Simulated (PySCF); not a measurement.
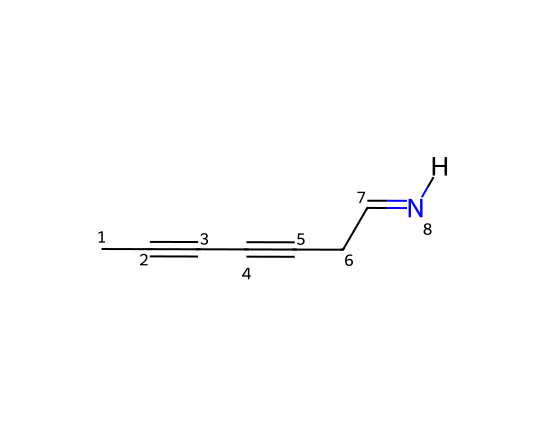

Skeletal drawing with numbered atoms; wedges and dashes mark any stereocentres. The configuration is that of a computed structure (GFN2-xTB).

Q: Assign CIP descriptors.

A: C7=N8: E.

Cost: the TDDFT CAM-B3LYP/def2-SVPD run behind this (15 atoms in its input) took 2.1 min of wall time on one thread of Intel Xeon at 2.5 GHz, with a peak memory of 0.99 GiB. The host was shared, so the time is rough.
